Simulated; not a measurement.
**PBE0/def2-SVPD run of HNO3 (nitric acid)**

Aim: the electronic atomisation energy of HNO3 (nitric acid) at PBE0/def2-SVPD, from 4 runs. 

The calculation is run with an electronic-structure code.

62 further runs of the same task are left out: 62 set aside as unsound or not needed.

**1. The system as given**

HNO3: 5 atoms, total charge 0, spin state singlet. As SMILES, `O=[N+]([O-])O`. Geometry: relaxed at PBE0-D4/def2-TZVP. This is one conformer, not always the lowest.

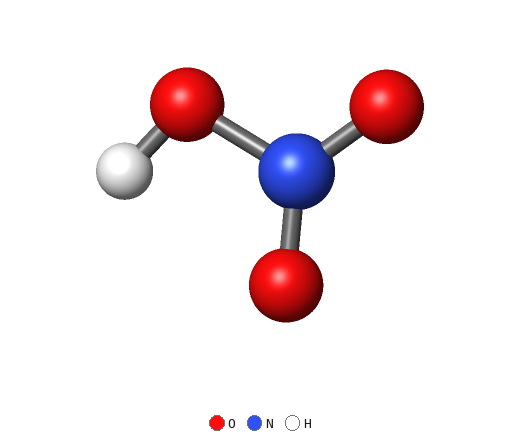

The structure, seen from a chosen angle (oxygen red, nitrogen blue, hydrogen white).

**2. A single-point energy at PBE0/def2-SVPD**

The input, job.yaml:

```yaml
crystal:
  periodic: [false, false, false]
  atoms:
    - {symbol: O, position_ang: [1.317870, -0.315800, 0.746500]}
    - {symbol: N, position_ang: [0.253090, -0.279730, 0.226190]}
    - {symbol: O, position_ang: [-0.596440, -1.123960, 0.141450]}
    - {symbol: O, position_ang: [-0.044080, 0.932950, -0.373960]}
    - {symbol: H, position_ang: [-0.930440, 0.786540, -0.740170]}
basis:
  gaussian:
    orbitals: def2-SVPD
hamiltonian:
  xc: pbe0
accuracy: high
output:
  orbitals: {seedname: orbitals}
```

Run with:

```console
$ dft run job.yaml --threads 1 --pin off --max-ram 3480MiB --events-out events.jsonl --progress --plain --runs-dir runs
```

Log:

```text
Warning: RAYON_NUM_THREADS=1 ignored (pool sized by the plan → 1); use --threads N
Functional definition: PBE0
  name "PBE0"
  parameter a = 0.25
  parameter kappa = 0.804
  parameter beta = 0.06672455060314922
  exchange = (1 - a)*pbe_x(kappa = kappa, mu = beta*pi^2/3) + a*exact_x
  correlation = pbe_c(beta = beta)
1917 factors; integrals over basis functions are off by at most 3.2e-9 eV
mean field evaluation 1: about -7624.3357 eV, gradient 6.2e1 eV
mean field evaluation 2: about -7614.8487 eV, gradient 1.0e2 eV
mean field evaluation 4: about -7630.2995 eV, gradient 6.4e0 eV
mean field evaluation 8: about -7630.3725 eV, gradient 7.3e-1 eV
mean field evaluation 16: about -7630.3735 eV, gradient 8.0e-6 eV
mean field -7630.37349958 eV, -280.4110540566 hartree, gradient 5.2e-8 eV, S^2 0.000000; 0 other end points of the search recorded, 0 dependent functions left out
reference -7630.37350211 eV, -280.4110541497 hartree; 16, 16 occupied and 81, 81 virtual orbitals, 1917 factors
Total energy: -7630.37350211 eV, -280.4110541497 hartree
```

Wall time 1.9 s (1 thread of AMD EPYC 9B45 (Zen 5), shared host); peak memory 0.29 GiB.

**3. The H atom, same level**

The input, molecule.yaml:

```yaml
crystal:
  periodic: [false, false, false]
  atoms:
    - {symbol: H, position_ang: [0.000000, 0.000000, 0.000000]}
basis:
  gaussian: {orbitals: def2-SVPD}
magnetization: {spin_polarized: true, initial_magnetization: 1}
hamiltonian: {xc: pbe0}
accuracy: high
```

Run the same way, it converges to -0.50029 Eh (log not shown).

**4. The N atom, same level**

The input, job.yaml:

```yaml
crystal:
  periodic: [false, false, false]
  atoms:
    - {symbol: N, position_ang: [0.000000, 0.000000, 0.000000]}
basis:
  gaussian: {orbitals: def2-SVPD}
accuracy: high
magnetization: {spin_polarized: true, initial_magnetization: 3}
hamiltonian: {xc: {name: PBE0}}
```

Run with:

```console
$ dft run job.yaml --threads 1 --pin off --max-ram 3480MiB --events-out events.jsonl --progress --plain --runs-dir runs
```

Log:

```text
Warning: RAYON_NUM_THREADS=1 ignored (pool sized by the plan → 1); use --threads N
Functional definition: PBE0
  name "PBE0"
  parameter a = 0.25
  parameter kappa = 0.804
  parameter beta = 0.06672455060314922
  exchange = (1 - a)*pbe_x(kappa = kappa, mu = beta*pi^2/3) + a*exact_x
  correlation = pbe_c(beta = beta)
163 factors; integrals over basis functions are off by at most 3.0e-9 eV
mean field evaluation 1: about -1482.3901 eV, gradient 4.0e0 eV
mean field evaluation 2: about -1482.4498 eV, gradient 1.9e0 eV
mean field evaluation 4: about -1482.4692 eV, gradient 9.5e-2 eV
mean field evaluation 8: about -1482.4734 eV, gradient 4.4e-4 eV
mean field -1482.47344113 eV, -54.4798941049 hartree, gradient 1.1e-8 eV, S^2 3.753496; 0 other end points of the search recorded, 0 dependent functions left out
reference -1482.47344242 eV, -54.4798941523 hartree; 5, 2 occupied and 15, 18 virtual orbitals, 163 factors
Total energy: -1482.47344242 eV, -54.4798941523 hartree
```

It took 0.16 s on 1 thread of AMD EPYC 9B45 (Zen 5), shared host.

**5. The O atom, same level**

The input, molecule.yaml:

```yaml
crystal:
  periodic: [false, false, false]
  atoms:
    - {symbol: O, position_ang: [0.000000, 0.000000, 0.000000]}
basis:
  gaussian: {orbitals: def2-SVPD}
hamiltonian: {xc: {name: PBE0}}
magnetization: {spin_polarized: true, initial_magnetization: 2}
accuracy: high
```

Run the same way, it converges to -74.93194 Eh (log not shown).

**6. Outcome**

Level: PBE0/def2-SVPD.

| quantity | value |
| --- | --- |
| molecule: total energy | -280.41105 Eh |
| molecule: HOMO energy | -9.71 eV |
| molecule: LUMO energy | -2.22 eV |
| molecule: HOMO–LUMO gap | 7.49 eV |
| H atom: total energy | -0.50029 Eh |
| H atom: ⟨S²⟩ | 0.750 |
| N atom: total energy | -54.47989 Eh |
| N atom: ⟨S²⟩ | 3.753 |
| O atom: total energy | -74.93194 Eh |
| O atom: ⟨S²⟩ | 2.004 |
| electronic atomisation energy | 17.281 eV |

What this shows: Taking the molecule apart into free atoms costs 17.28 eV (1667 kJ/mol), before zero-point energy and without spin-orbit coupling.
